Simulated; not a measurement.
**CHO2 (SMILES [O]C=O) at U-wB97M-V/STO-3G**

What is the electronic atomisation energy of CHO2 at U-wB97M-V/STO-3G? 

The results are computed with an electronic-structure code.

54 further runs of the same task are left out: 9 that didn't finish, 45 set aside as unsound or not needed.

### Step 1. The molecule

CHO2: 4 atoms, total charge 0, spin state doublet. SMILES: `[O]C=O`. The shape is that of a PBE0-D4/def2-TZVP optimisation.

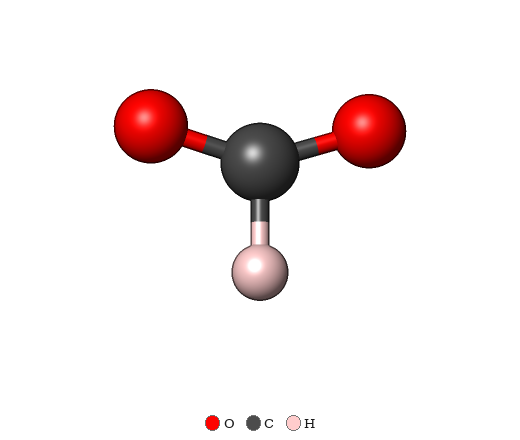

Viewed from a chosen angle; oxygen red, carbon dark grey, hydrogen pink.

### Step 2. A single-point energy at U-wB97M-V/STO-3G

File run.yaml:

```yaml
crystal:
  periodic: [false, false, false]
  atoms:
    - {symbol: O, position_ang: [-1.139100, 0.040200, 0.481900]}
    - {symbol: C, position_ang: [-0.004500, -0.097700, 0.071000]}
    - {symbol: O, position_ang: [1.014500, -0.755200, 0.138000]}
    - {symbol: H, position_ang: [0.184800, 0.752600, -0.711300]}
basis:
  gaussian:
    orbitals: STO-3G
magnetization:
  spin_polarized: true
  initial_magnetization: 1
hamiltonian:
  xc: {name: wB97M-V}
accuracy: high
```

Launch:

```bash
$ dft run run.yaml --threads 1 --pin off --max-ram 2610MiB --events-out events.jsonl --progress --plain --runs-dir runs
```

The program printed:

```text
Warning: RAYON_NUM_THREADS=1 ignored (pool sized by the plan → 1); use --threads N
Functional definition: wB97M-V
  name "wB97M-V"
  parameter omega = 0.3/bohr
  parameter cx = 0.15
  parameter cx01 = 1.007
  parameter cx10 = 0.259
  parameter css00 = 0.443
  parameter css04 = -1.437
  parameter css10 = -4.535
  parameter css20 = -3.390
  parameter css43 = 4.278
  parameter cos00 = 1.000
  parameter cos10 = 1.358
  parameter cos20 = 2.924
  parameter cos21 = -8.812
  parameter cos60 = -1.390
  parameter cos61 = 9.142
  parameter b = 6.0
  parameter c = 0.01
  gx(w, u) = 1 - cx + cx01*u + cx10*w
  gss(w, u) = css00 + css04*u^4 + css10*w + css20*w^2 + css43*w^4*u^3
  gos(w, u) = cos00 + cos10*w + (cos20 + cos21*u)*w^2 + (cos60 + cos61*u)*w^6
  exchange = spin_sum(e_x_unif_sr(omega)*gx(b97_w, b97_u_x)) + cx*exact_x_sr(omega) + exact_x_lr(omega)
  correlation = spin_sum(e_c_pw_mod_same_spin*gss(b97_w, b97_u_same))
      + integral(e_c_pw_mod_opposite_spin*gos(b97_w_opposite, b97_u_opposite)) + vv10(b, c)
276 factors; integrals over basis functions are off by at most 2.1e-8 eV
123 factors; integrals over basis functions are off by at most 5.0e-10 eV
mean field evaluation 1: about -5070.4475 eV, gradient 2.4e1 eV
mean field evaluation 2: about -5072.1512 eV, gradient 1.9e1 eV
mean field evaluation 4: about -5073.9823 eV, gradient 1.3e-1 eV
mean field evaluation 8: about -5073.9623 eV, gradient 8.0e-3 eV
mean field evaluation 16: about -5073.9623 eV, gradient 1.4e-4 eV
mean field evaluation 32: about -5073.9623 eV, gradient 1.9e-7 eV
mean field -5073.96225344 eV, -186.4646735586 hartree, gradient 6.5e-8 eV, S^2 0.754601; 4 other end points of the search recorded, 0 dependent functions left out
reference -5073.96225480 eV, -186.4646736089 hartree; 12, 11 occupied and 4, 5 virtual orbitals, 276 factors
Total energy: -5073.96225480 eV, -186.4646736089 hartree
```

Wall time 21 s (1 thread of Intel Xeon Platinum 8259CL at 2.50GHz (Skylake/Cascade Lake), shared host); peak memory 0.41 GiB.

### Step 3. The C atom

File input.yaml:

```yaml
crystal:
  periodic: [false, false, false]
  atoms:
    - {symbol: C, position_ang: [0.000000, 0.000000, 0.000000]}
basis:
  gaussian: {orbitals: STO-3G}
total_charge: 0
magnetization: {spin_polarized: true, initial_magnetization: 2}
hamiltonian: {xc: {name: wB97M-V}}
accuracy: high
```

Launch:

```bash
$ dft run input.yaml --threads 1 --pin off --max-ram 2610MiB --events-out events.jsonl --progress --plain --runs-dir runs
```

The program printed:

```text
Warning: RAYON_NUM_THREADS=1 ignored (pool sized by the plan → 1); use --threads N
[... 19 set-up lines as earlier in the session ...]
  gx(w, u) = 1 - cx + cx01*u + cx10*w
  gss(w, u) = css00 + css04*u^4 + css10*w + css20*w^2 + css43*w^4*u^3
  gos(w, u) = cos00 + cos10*w + (cos20 + cos21*u)*w^2 + (cos60 + cos61*u)*w^6
[... 2 set-up lines as earlier in the session ...]
      + integral(e_c_pw_mod_opposite_spin*gos(b97_w_opposite, b97_u_opposite)) + vv10(b, c)
15 factors; integrals over basis functions are off by at most 9.8e-10 eV
15 factors; integrals over basis functions are off by at most 5.5e-10 eV
mean field evaluation 1: about -1016.3076 eV, gradient 7.9e-10 eV
mean field evaluation 2: about -1016.3078 eV, gradient 7.9e-10 eV
mean field -1016.30781270 eV, -37.3486232384 hartree, gradient 0.0e0 eV, S^2 2.000000; 0 other end points of the search recorded, 0 dependent functions left out
reference -1016.30781374 eV, -37.3486232768 hartree; 4, 2 occupied and 1, 3 virtual orbitals, 15 factors
Total energy: -1016.30781374 eV, -37.3486232768 hartree
```

It took 1.1 s on 1 thread of Intel Xeon Platinum 8259CL at 2.50GHz (Skylake/Cascade Lake), shared host; peak memory 0.17 GiB.

### Step 4. The H atom

File molecule.yaml:

```yaml
crystal:
  periodic: [false, false, false]
  atoms:
    - {symbol: H, position_ang: [0.000000, 0.000000, 0.000000]}
basis:
  gaussian: {orbitals: STO-3G}
magnetization: {spin_polarized: true, initial_magnetization: 1}
hamiltonian: {xc: {name: wB97M-V}}
accuracy: high
```

Run the same way, it converges to -0.45654 Eh (log not shown).

### Step 5. The O atom, same level

File molecule.yaml:

```yaml
crystal:
  periodic: [false, false, false]
  atoms:
    - {symbol: O, position_ang: [0.000000, 0.000000, 0.000000]}
basis:
  gaussian: {orbitals: STO-3G}
accuracy: high
hamiltonian: {xc: {name: wB97M-V}}
magnetization: {spin_polarized: true, initial_magnetization: 2}
```

Run the same way, it converges to -74.04146 Eh (log not shown).

### Step 6. Outcome

At U-wB97M-V/STO-3G:

| quantity | value |
| --- | --- |
| molecule: total energy | -186.46467 Eh |
| molecule: ⟨S²⟩ | 0.755 |
| C atom: total energy | -37.34862 Eh |
| C atom: ⟨S²⟩ | 2.000 |
| H atom: total energy | -0.45654 Eh |
| H atom: ⟨S²⟩ | 0.750 |
| O atom: total energy | -74.04146 Eh |
| O atom: ⟨S²⟩ | 2.000 |
| electronic atomisation energy | 15.690 eV |

In words: Taking the molecule apart into free atoms costs 15.69 eV (362 kcal/mol), before zero-point energy and without spin-orbit coupling. In a minimal basis such a difference can be off by several eV, whatever the method.
